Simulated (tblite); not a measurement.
**Frequency calculation, with input and output: C4H7N4PSi**

- system: C4H7N4PSi
- method: GFN2-xTB harmonic vibrations, gas phase (tblite 0.8.0)

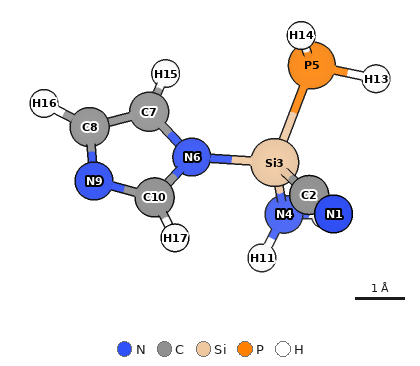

*The structure as given in the input (ball-and-stick view, seen at an oblique angle; atoms are numbered from 1 in the order of the input).*

**The input**
```
{"job": {"kind": "ir", "xc": "GFN2-xTB", "basis": "xTB"}, "charge": 0, "multiplicity": 1}
N     -2.632360     0.134108    -2.171263
C     -1.974865     0.049082    -1.237779
Si    -0.995814    -0.065033     0.365810
N     -1.276611    -1.514603     1.238229
P     -1.274417     1.635068     1.791698
N      0.659110    -0.089555    -0.200857
C      1.751293     0.437193     0.446169
C      2.837690     0.146223    -0.315086
N      2.449851    -0.551573    -1.422660
C      1.165147    -0.673371    -1.326540
H     -1.013863    -2.411805     0.863491
H     -2.052327    -1.597254     1.873473
H     -2.648041     1.703651     1.629171
H     -1.048503     2.629344     0.851731
H      1.641524     0.960571     1.375251
H      3.868607     0.385897    -0.149996
H      0.536582    -1.165915    -2.040916
```

The first line tells a small driver script what to run in tblite; the rest is the geometry in Å.

Hardware: 1 CPU thread, shared host.

Command:
```bash
OMP_NUM_THREADS=1 python <driver script> task.json out
```

**What the program printed**
```
mode    cm-1     km/mol
  1      21.8      0.63
  2      65.7      4.79
  3      72.4      1.15
  4      82.3     13.36
  5      99.4     13.13
  6     125.9      4.33
  7     144.8      1.97
  8     181.7      7.15
  9     233.4      9.34
 10     250.6      9.03
 11     326.7     13.05
 12     333.3      9.24
 13     411.9     23.01
 14     416.6    163.47
 15     533.5     82.16
 16     596.5      2.29
 17     618.2     59.84
 18     638.9     15.74
 19     700.8      2.06
 20     720.5     34.87
 21     770.0      1.99
 22     786.5    137.58
 23     808.7      3.57
 24     833.6      2.10
 25     889.6     23.97
 26     918.2    131.09
 27     975.2     11.71
 28    1070.4     68.74
 29    1100.4     10.89
 30    1133.5     14.17
 31    1164.4     13.63
 32    1240.4     84.99
 33    1271.5     66.68
 34    1368.6    126.78
 35    1469.5    153.99
 36    1489.7     78.12
 37    1541.2     56.92
 38    2297.1     99.45
 39    2346.4     42.51
 40    2374.2    132.65
 41    3152.5     21.63
 42    3171.5     21.71
 43    3178.6     19.28
 44    3471.6     21.06
 45    3516.1      3.59
```

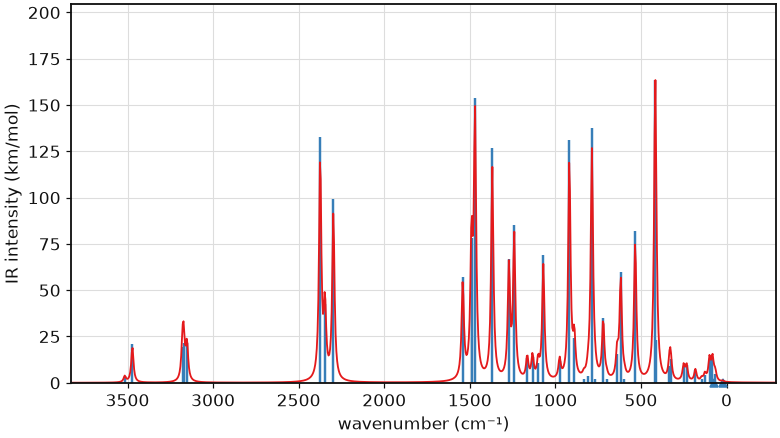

*Harmonic infrared spectrum, unscaled: sticks (degenerate modes added up, dark ones marked on the axis) with a Lorentzian envelope of 16 cm⁻¹ full width, scaled to the tallest stick.*

45 modes from 22 to 3516 cm⁻¹, none imaginary. The strongest line is at 417 cm⁻¹ (163 km/mol).

**Results in brief**

```tsv
quantity	value
outcome	converged
total energy	−763.3487 eV
zero-point energy	69.9260 kcal/mol
peak memory	0.18 GiB
```
